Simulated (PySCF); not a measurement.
# C3H8SSi: core binding energies at several levels of theory, part 3 of 4

PySCF 2.14.0. Atoms count from 0. Earlier steps stand in the parts before.

## Step 8: Core-electron binding energies: SCAN, X2C

The job: settings as JSON, then the geometry in Å.

```
{"job": {"kind": "xps", "basis": "pcX-1"}, "charge": 0, "multiplicity": 1}
S      2.664363    -0.984435    -0.450237
Si     0.904237    -0.091141     0.406720
C     -0.734072    -0.984702     0.126667
C     -1.348484     0.419877    -0.127091
C     -0.084002     1.239080    -0.507258
H      3.524439    -0.370151     0.390316
H      1.206537     0.254943     1.830184
H     -1.196628    -1.596039     0.913978
H     -0.700702    -1.580511    -0.800428
H     -1.786089     0.812610     0.804945
H     -2.146709     0.436532    -0.887316
H      0.113040     1.194526    -1.590677
H     -0.063629     2.291784    -0.192348
```

Level: delta-SCF UKS SCAN, pcX-1 on the ionised atom, pcseg-1 elsewhere, spin-free X2C.

What it wrote:

```text
ground state, core basis on atom 0 (S), 140 functions
  cycle   1  E = -808.36590310  |g| = 5.23e-01
  cycle   2  E = -808.27125680  |g| = 7.62e-01
  cycle   3  E = -808.44157747  |g| = 7.58e-02
  cycle   4  E = -808.44309800  |g| = 3.50e-02
  cycle   5  E = -808.44337883  |g| = 7.13e-03
  cycle   6  E = -808.44339386  |g| = 2.68e-03
  cycle   7  E = -808.44339739  |g| = 4.76e-04
  E(ground) = -808.47980372 Eh
hole in S 1s of atom 0
  cycle   1  E = -716.21123578  |g| = 5.08e+00
  cycle   2  E = -714.83191986  |g| = 2.46e+00
  cycle   3  E = -703.75456353  |g| = 3.47e+00
  cycle   4  E = -717.32853552  |g| = 3.90e-01
  cycle   5  E = -717.40638834  |g| = 1.85e-01
  cycle   6  E = -717.42209522  |g| = 7.82e-02
  cycle   7  E = -717.42523625  |g| = 1.98e-02
  cycle   8  E = -717.42544643  |g| = 7.86e-03
  cycle   9  E = -717.42548241  |g| = 1.89e-03
  cycle  10  E = -717.42548527  |g| = 7.19e-04
  cycle  11  E = -717.42548359  |g| = 1.61e-04
  E(ion) = -717.45388767 Eh   <S^2> = 0.7513   hole on atom = 1.000   binding energy = 2476.941 eV
hole in S 2p of atom 0
  cycle   1  E = -801.76817525  |g| = 1.51e+00
  cycle   2  E = -800.65309282  |g| = 1.66e+00
  cycle   3  E = -801.93487077  |g| = 6.18e-01
  cycle   4  E = -802.18701248  |g| = 1.97e-01
  cycle   5  E = -802.20443997  |g| = 7.42e-02
  cycle   6  E = -802.20757958  |g| = 1.58e-02
  cycle   7  E = -802.20770905  |g| = 6.47e-03
  cycle   8  E = -802.20773072  |g| = 2.31e-03
  cycle   9  E = -802.20773395  |g| = 6.67e-04
  cycle  10  E = -802.20773267  |g| = 3.49e-04
  E(ion) = -802.25149469 Eh   <S^2> = 0.7529   hole on atom = 1.001   binding energy = 169.481 eV
  2p3/2 = 169.242 eV   2p1/2 = 170.483 eV
ground state, core basis on atom 1 (Si), 140 functions
  cycle   1  E = -808.39416803  |g| = 1.81e-01
  cycle   2  E = -808.39402405  |g| = 4.26e-02
  cycle   3  E = -808.39377335  |g| = 4.60e-02
  cycle   4  E = -808.39447709  |g| = 7.80e-03
  cycle   5  E = -808.39448955  |g| = 2.11e-03
  cycle   6  E = -808.39448828  |g| = 1.82e-04
  E(ground) = -808.40450608 Eh
hole in Si 1s of atom 1
  cycle   1  E = -739.45352827  |g| = 4.35e+00
  cycle   2  E = -739.25326483  |g| = 2.26e+00
  cycle   3  E = -739.81602748  |g| = 1.01e+00
  cycle   4  E = -740.44683373  |g| = 3.33e-01
  cycle   5  E = -740.51500366  |g| = 1.04e-01
  cycle   6  E = -740.52042117  |g| = 6.00e-02
  cycle   7  E = -740.52272529  |g| = 1.28e-02
  cycle   8  E = -740.52281837  |g| = 3.75e-03
  cycle   9  E = -740.52282779  |g| = 1.21e-03
  cycle  10  E = -740.52282773  |g| = 3.26e-04
  E(ion) = -740.54193794 Eh   <S^2> = 0.7526   hole on atom = 1.000   binding energy = 1846.635 eV
hole in Si 2p of atom 1
  cycle   1  E = -804.11019957  |g| = 1.24e+00
  cycle   2  E = -803.72625582  |g| = 1.29e+00
  cycle   3  E = -804.33679040  |g| = 3.89e-01
  cycle   4  E = -804.43554163  |g| = 1.10e-01
  cycle   5  E = -804.44178466  |g| = 5.64e-02
  cycle   6  E = -804.44390219  |g| = 1.27e-02
  cycle   7  E = -804.44398624  |g| = 4.09e-03
  cycle   8  E = -804.44399528  |g| = 1.10e-03
  cycle   9  E = -804.44399613  |g| = 3.77e-04
  E(ion) = -804.46603168 Eh   <S^2> = 0.7519   hole on atom = 1.002   binding energy = 107.171 eV
  2p3/2 = 106.918 eV   2p1/2 = 107.540 eV
ground state, core basis on atom 2 (C), 128 functions
  cycle   1  E = -808.29654153  |g| = 4.88e-02
  cycle   2  E = -808.29606848  |g| = 6.12e-02
  cycle   3  E = -808.29715367  |g| = 6.57e-03
  cycle   4  E = -808.29716234  |g| = 3.20e-03
  cycle   5  E = -808.29716469  |g| = 6.96e-04
  cycle   6  E = -808.29716494  |g| = 1.37e-04
  E(ground) = -808.34912969 Eh
hole in C 1s of atom 2
  cycle   1  E = -797.06273547  |g| = 1.51e+00
  cycle   2  E = -796.27726542  |g| = 1.87e+00
  cycle   3  E = -797.58186753  |g| = 3.57e-01
  cycle   4  E = -797.62743017  |g| = 1.42e-01
  cycle   5  E = -797.63903724  |g| = 5.51e-02
  cycle   6  E = -797.64098027  |g| = 1.14e-02
  cycle   7  E = -797.64105457  |g| = 4.86e-03
  cycle   8  E = -797.64107085  |g| = 1.63e-03
  cycle   9  E = -797.64107239  |g| = 6.42e-04
  cycle  10  E = -797.64107270  |g| = 2.16e-04
  E(ion) = -797.69260828 Eh   <S^2> = 0.7693   hole on atom = 1.000   binding energy = 289.979 eV
ground state, core basis on atom 3 (C), 128 functions
  cycle   1  E = -808.29806647  |g| = 4.57e-02
  cycle   2  E = -808.29758597  |g| = 6.13e-02
  cycle   3  E = -808.29853671  |g| = 3.43e-03
  cycle   4  E = -808.29854157  |g| = 2.12e-03
  cycle   5  E = -808.29853992  |g| = 5.59e-04
  cycle   6  E = -808.29853997  |g| = 7.32e-05
  E(ground) = -808.34976458 Eh
hole in C 1s of atom 3
  cycle   1  E = -797.04435411  |g| = 1.51e+00
  cycle   2  E = -795.91515346  |g| = 2.05e+00
  cycle   3  E = -797.52730221  |g| = 4.07e-01
  cycle   4  E = -797.57804604  |g| = 2.36e-01
  cycle   5  E = -797.61217403  |g| = 7.29e-02
  cycle   6  E = -797.61513164  |g| = 1.20e-02
  cycle   7  E = -797.61522635  |g| = 4.87e-03
  cycle   8  E = -797.61524539  |g| = 1.88e-03
  cycle   9  E = -797.61525057  |g| = 9.06e-04
  cycle  10  E = -797.61525068  |g| = 4.54e-04
  E(ion) = -797.66605349 Eh   <S^2> = 0.7701   hole on atom = 1.000   binding energy = 290.719 eV
```

Wall time 36 s (1 thread of Arm Neoverse V1, shared host); peak memory 0.53 GiB.

The holes in one table. −ε is the ground-state orbital energy:

```csv
hole,stands for,environment,ΔSCF (eV; 2p as the shell's mean),−ε (eV),⟨S²⟩
S1s on S0,S0,"sulfur bonded to Si, H",2476.94,2414.8,0.751
S2p on S0,S0,"sulfur bonded to Si, H",169.66,158.0,0.753
Si1s on Si1,Si1,"silicon bonded to 2 C, S, H, in a 4-membered ring",1846.63,1793.8,0.753
Si2p on Si1,Si1,"silicon bonded to 2 C, S, H, in a 4-membered ring",107.13,96.6,0.752
C1s on C2,"C2, C4",sp3 CH2 bonded to Si,289.98,273.3,0.769
C1s on C3,C3,sp3 CH2 in a ring,290.72,273.9,0.770
```

Each hole run stands for the others of its class of like atoms.

With the spin-orbit splitting: S0 2p3/2 169.24, 2p1/2 170.48 eV; Si1 2p3/2 106.92, 2p1/2 107.54 eV. The table gives each 2p level as the mean over the whole 2p shell (two parts 2p3/2, one part 2p1/2), which differs a little from the single hole in the log.

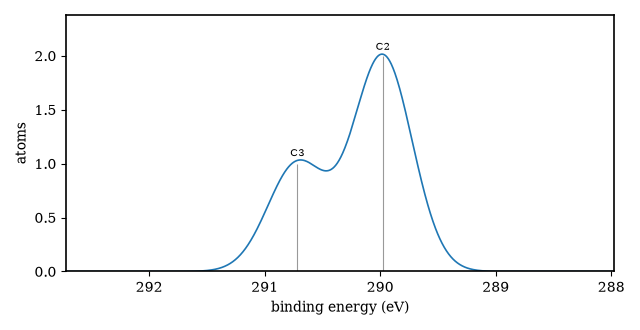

The C1s photoelectron lines, weighted by the number of atoms. Lines are broadened to a width of 0.60 eV (Gaussian).

## Step 9: Core-electron binding energies: SCAN, X2C

Same as in step 8 but for these lines:

```diff
@@ -1,2 +1,2 @@
-{"job": {"kind": "xps", "basis": "pcX-1"}, "charge": 0, "multiplicity": 1}
+{"job": {"kind": "xps", "basis": "def2-TZVP"}, "charge": 0, "multiplicity": 1}
 S      2.664363    -0.984435    -0.450237
```

With the program's defaults for keys left out, this is: delta-SCF UKS SCAN, def2-TZVP on the ionised atom, pcseg-1 elsewhere, spin-free X2C.

What it wrote:

```text
ground state, core basis on atom 0 (S), 137 functions
  cycle   1  E = -808.25527921  |g| = 5.18e-01
  cycle   2  E = -808.16265156  |g| = 7.57e-01
  cycle   3  E = -808.33044176  |g| = 8.01e-02
  cycle   4  E = -808.33225800  |g| = 3.06e-02
  cycle   5  E = -808.33247397  |g| = 7.94e-03
  cycle   6  E = -808.33249018  |g| = 3.47e-03
  cycle   7  E = -808.33249429  |g| = 5.18e-04
  cycle   8  E = -808.33249205  |g| = 2.56e-04
  E(ground) = -808.37134552 Eh
hole in S 1s of atom 0
  cycle   1  E = -716.08010811  |g| = 3.44e+00
  cycle   2  E = -714.29193793  |g| = 2.27e+00
  cycle   3  E = -706.74260408  |g| = 3.07e+00
  cycle   4  E = -717.04882916  |g| = 3.83e-01
  cycle   5  E = -717.14790048  |g| = 1.47e-01
  cycle   6  E = -717.15594784  |g| = 9.66e-02
  cycle   7  E = -717.16103787  |g| = 1.59e-02
  cycle   8  E = -717.16118472  |g| = 7.15e-03
  cycle   9  E = -717.16121407  |g| = 1.57e-03
  cycle  10  E = -717.16121504  |g| = 3.25e-04
  E(ion) = -717.19346159 Eh   <S^2> = 0.7512   hole on atom = 1.000   binding energy = 2481.077 eV
hole in S 2p of atom 0
  cycle   1  E = -801.65042250  |g| = 1.46e+00
  cycle   2  E = -799.66825923  |g| = 1.78e+00
  cycle   3  E = -801.63025528  |g| = 7.86e-01
  cycle   4  E = -802.06103026  |g| = 1.79e-01
  cycle   5  E = -802.07827763  |g| = 9.40e-02
  cycle   6  E = -802.08312646  |g| = 2.22e-02
  cycle   7  E = -802.08340878  |g| = 8.38e-03
  cycle   8  E = -802.08344681  |g| = 1.98e-03
  cycle   9  E = -802.08344805  |g| = 7.04e-04
  cycle  10  E = -802.08344884  |g| = 3.43e-04
  E(ion) = -802.12978040 Eh   <S^2> = 0.7531   hole on atom = 1.001   binding energy = 169.842 eV
  2p3/2 = 169.589 eV   2p1/2 = 170.807 eV
ground state, core basis on atom 1 (Si), 137 functions
  cycle   1  E = -808.34758474  |g| = 4.83e-02
  cycle   2  E = -808.34745324  |g| = 4.48e-02
  cycle   3  E = -808.34792930  |g| = 9.27e-03
  cycle   4  E = -808.34795655  |g| = 1.64e-03
  cycle   5  E = -808.34795702  |g| = 7.97e-04
  cycle   6  E = -808.34795714  |g| = 1.88e-04
  E(ground) = -808.35940517 Eh
hole in Si 1s of atom 1
  cycle   1  E = -739.39019898  |g| = 2.96e+00
  cycle   2  E = -739.05172238  |g| = 1.93e+00
  cycle   3  E = -739.72864998  |g| = 9.11e-01
  cycle   4  E = -740.30963440  |g| = 2.08e-01
  cycle   5  E = -740.33473580  |g| = 7.81e-02
  cycle   6  E = -740.33847360  |g| = 3.15e-02
  cycle   7  E = -740.33908271  |g| = 8.94e-03
  cycle   8  E = -740.33912999  |g| = 2.54e-03
  cycle   9  E = -740.33913301  |g| = 8.71e-04
  cycle  10  E = -740.33913426  |g| = 4.23e-04
  E(ion) = -740.35924695 Eh   <S^2> = 0.7525   hole on atom = 1.000   binding energy = 1850.379 eV
hole in Si 2p of atom 1
  cycle   1  E = -804.06605669  |g| = 1.19e+00
  cycle   2  E = -803.60918854  |g| = 1.29e+00
  cycle   3  E = -804.26628547  |g| = 4.30e-01
  cycle   4  E = -804.38879859  |g| = 1.03e-01
  cycle   5  E = -804.39413991  |g| = 5.42e-02
  cycle   6  E = -804.39609653  |g| = 1.32e-02
  cycle   7  E = -804.39619391  |g| = 3.47e-03
  cycle   8  E = -804.39620127  |g| = 1.14e-03
  cycle   9  E = -804.39620127  |g| = 4.18e-04
  E(ion) = -804.42030618 Eh   <S^2> = 0.7517   hole on atom = 1.003   binding energy = 107.188 eV
  2p3/2 = 106.944 eV   2p1/2 = 107.556 eV
ground state, core basis on atom 2 (C), 135 functions
  cycle   1  E = -808.31725716  |g| = 2.85e-02
  cycle   2  E = -808.31717673  |g| = 3.16e-02
  cycle   3  E = -808.31746098  |g| = 5.23e-03
  cycle   4  E = -808.31746969  |g| = 1.42e-03
  cycle   5  E = -808.31747013  |g| = 5.52e-04
  cycle   6  E = -808.31747073  |g| = 1.17e-04
  E(ground) = -808.36981124 Eh
hole in C 1s of atom 2
  cycle   1  E = -797.08126774  |g| = 1.48e+00
  cycle   2  E = -796.32025346  |g| = 1.73e+00
  cycle   3  E = -797.56476180  |g| = 4.04e-01
  cycle   4  E = -797.63286007  |g| = 1.38e-01
  cycle   5  E = -797.64406330  |g| = 5.28e-02
  cycle   6  E = -797.64582834  |g| = 1.21e-02
  cycle   7  E = -797.64591734  |g| = 4.66e-03
  cycle   8  E = -797.64593363  |g| = 1.87e-03
  cycle   9  E = -797.64593609  |g| = 6.15e-04
  cycle  10  E = -797.64593600  |g| = 2.62e-04
  E(ion) = -797.69751791 Eh   <S^2> = 0.7684   hole on atom = 1.000   binding energy = 290.408 eV
ground state, core basis on atom 3 (C), 135 functions
  cycle   1  E = -808.31799237  |g| = 2.05e-02
  cycle   2  E = -808.31791727  |g| = 2.59e-02
  cycle   3  E = -808.31809214  |g| = 2.88e-03
  cycle   4  E = -808.31809287  |g| = 1.32e-03
  cycle   5  E = -808.31809405  |g| = 5.02e-04
  cycle   6  E = -808.31809366  |g| = 8.09e-05
  E(ground) = -808.36984478 Eh
hole in C 1s of atom 3
  cycle   1  E = -797.06215020  |g| = 1.47e+00
  cycle   2  E = -795.91320819  |g| = 1.95e+00
  cycle   3  E = -797.50698826  |g| = 4.51e-01
  cycle   4  E = -797.58316935  |g| = 2.35e-01
  cycle   5  E = -797.61640274  |g| = 7.45e-02
  cycle   6  E = -797.61953067  |g| = 1.36e-02
  cycle   7  E = -797.61965009  |g| = 4.98e-03
  cycle   8  E = -797.61966980  |g| = 2.15e-03
  cycle   9  E = -797.61967564  |g| = 9.46e-04
  cycle  10  E = -797.61967564  |g| = 5.63e-04
  cycle  11  E = -797.61967567  |g| = 1.63e-04
  E(ion) = -797.67054582 Eh   <S^2> = 0.7695   hole on atom = 1.000   binding energy = 291.143 eV
```

It took 40 s on 1 thread of Arm Neoverse V1, shared host; peak memory 0.53 GiB.

The holes in one table. −ε is the ground-state orbital energy:

```
       hole  stands for                                        environment  ΔSCF (eV; 2p as the shell's mean)  −ε (eV)   ⟨S²⟩
  S1s on S0          S0                             sulfur bonded to Si, H                            2481.08   2416.0  0.751
  S2p on S0          S0                             sulfur bonded to Si, H                             169.99    158.2  0.753
Si1s on Si1         Si1  silicon bonded to 2 C, S, H, in a 4-membered ring                            1850.38   1794.7  0.752
Si2p on Si1         Si1  silicon bonded to 2 C, S, H, in a 4-membered ring                             107.15     96.5  0.752
  C1s on C2      C2, C4                               sp3 CH2 bonded to Si                             290.41    273.4  0.768
  C1s on C3          C3                                  sp3 CH2 in a ring                             291.14    273.9  0.769
```

Each hole run stands for the others of its class of like atoms.

With the spin-orbit splitting: S0 2p3/2 169.59, 2p1/2 170.81 eV; Si1 2p3/2 106.94, 2p1/2 107.56 eV. The table gives each 2p level as the mean over the whole 2p shell (two parts 2p3/2, one part 2p1/2), which differs a little from the single hole in the log.

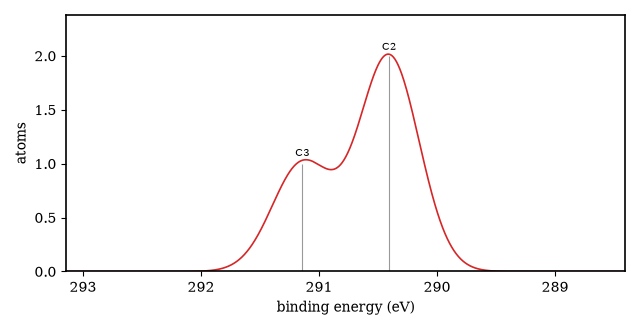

The C1s photoelectron lines, weighted by the number of atoms. Lines are broadened to a width of 0.60 eV (Gaussian).

(Part 3 of 4 ends here.)
